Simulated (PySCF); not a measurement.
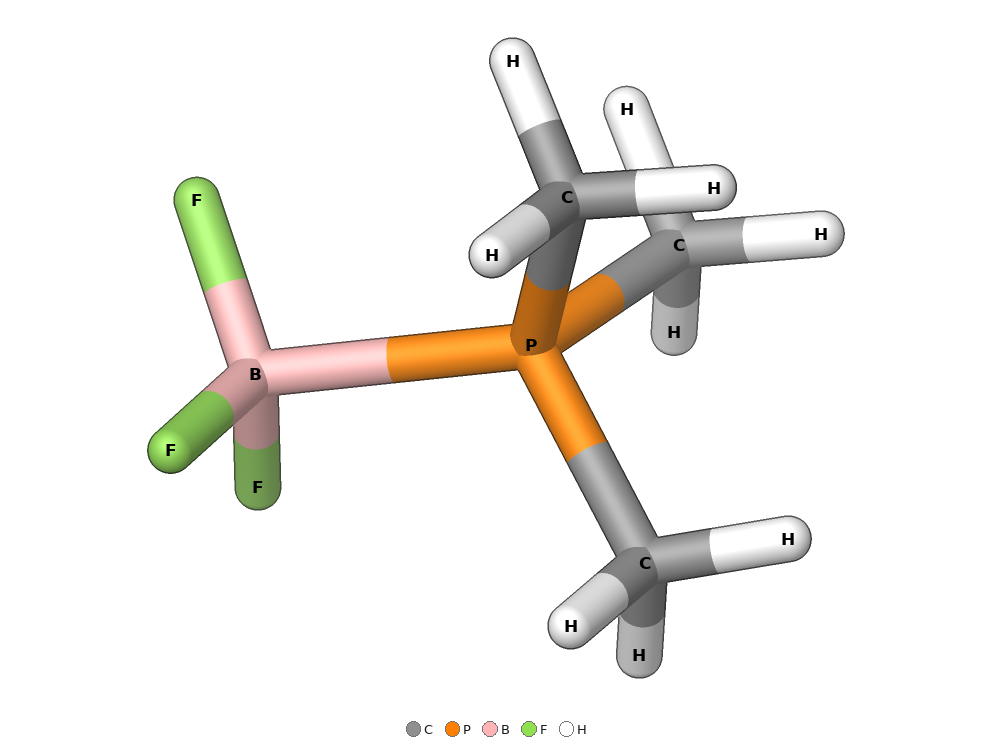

The computed structure is the end point of a GFN2-xTB optimisation. No frequency run is at hand to confirm it as a minimum. Properties computed with CAM-B3LYP/def2-SVPD, gas phase (PySCF 2.14.0). Excitations: vertical, linear response.

What does the calculation give?

The species is C3H9BF3P (`C[P+](C)(C)[B-](F)(F)F`).
- dipole moment: 6.99 D
- HOMO energy (Kohn–Sham orbital): −9.53 eV
- LUMO energy (Kohn–Sham orbital): 0.73 eV
- HOMO–LUMO gap: 10.26 eV
- mean static polarisability: 76.7 bohr³
- lowest vertical singlet excitation: 7.69 eV
- its oscillator strength: 0.012
- brightest of the 8 lowest singlets: 8.91 eV
- its oscillator strength: 0.25

The geometry is semi-empirical. Around B, P such bond lengths and angles can be off by a tenth of an ångström or more and by several degrees, and values that hang on the shape move with them.

The TDDFT CAM-B3LYP/def2-SVPD run behind this (17 atoms in its input) took 1.9 min of wall time on one thread (processor not recorded).
